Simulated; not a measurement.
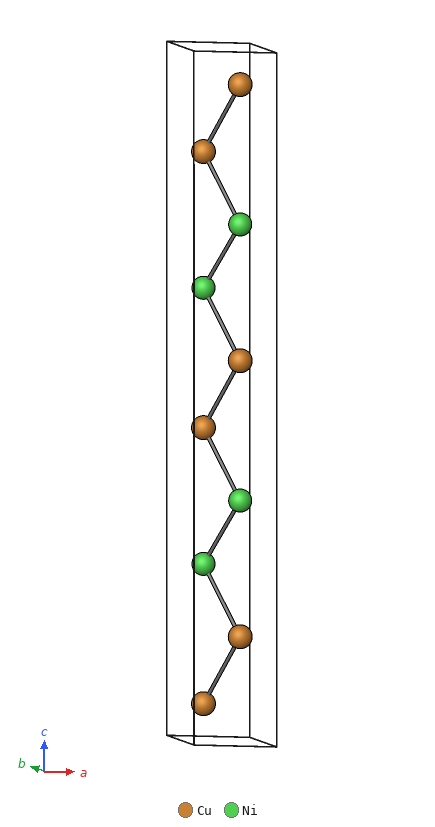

The image is a ball-and-stick drawing of a crystal, viewed slightly off an axis. The edges of the conventional unit cell are marked. Cell: a = 2.52 Å, b = 2.52 Å, c = 20.85 Å, α = 90.00°, β = 90.00°, γ = 120.00°.

The cell started as a structure type filled with these elements by a generator (whether the compound takes this form wasn't checked). Earlier steps of the study, as a rule a relaxation of our own, may have changed the cell and positions, so they can lie some per cent off the listed ones. A calculation with the program used it as input.

Question: Characterise what is shown.

Answer: This is Cu3Ni2. It belongs to space group P-3m1 (No. 164) and has a primitive hexagonal lattice. There are 10 atoms in the cell: 6 Cu, 4 Ni. Ni is linked to nine Ni and three Cu in an anticuboctahedral arrangement (about 2.5 Å to Ni, 2.5 Å to Cu). Cu takes three kinds of site: 2d with nine Cu and three Ni in an anticuboctahedral arrangement (about 2.5 to 2.6 Å to Cu, 2.5 Å to Ni); 2d with twelve Cu in an anticuboctahedral arrangement at about 2.5 to 2.6 Å; 2d with nine Cu and three Ni in an anticuboctahedral arrangement (about 2.5 to 2.6 Å to Cu, 2.5 Å to Ni). The bonds build a three-dimensional framework.

Level of theory and settings: unnamed code, DFT PBE, scalar-relativistic, plane waves, PAW, E_cut = 420 eV, 18×18×2 k-mesh, Gaussian smearing of 0.1 eV, no spin polarisation (a spin-restricted run, not always the ground state).

Question: Does it come out as a metal, or with a gap?

Answer: A metal: bands cross the Fermi level.

Question: What net charge does each kind of atom have (Bader)?

Answer: Cu +0.02 e; Ni -0.02 e.

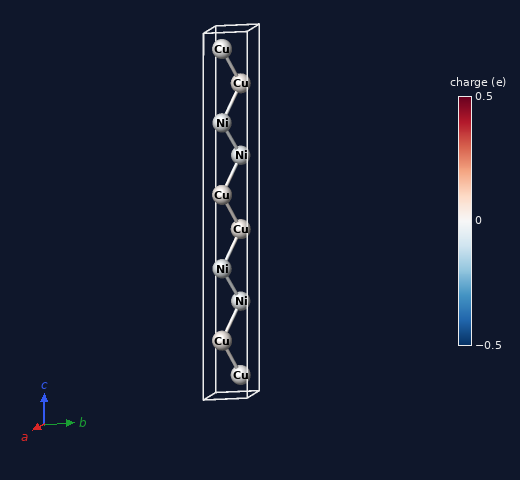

The atoms coloured by those charges. The run's cell of 10 atoms is drawn.

Question: Are forces and stress small enough to call this relaxed?

Answer: Yes. The largest force is 0.01 eV/Å. The pressure is 0.0 GPa, close to zero.

Time and hardware: the PBE single point behind this (10 atoms in its input) needed 2.4 min (wall time) on 4 threads of Intel Xeon at 2.5 GHz (Skylake/Cascade Lake), with a peak memory of 1.5 GiB. Launch command: `dft run input.yaml --threads 4 --pin off --max-ram 8192MiB --backend cpu --events-out ev --progress --plain --runs-dir out`. The host was shared with other jobs. The program was a development build.
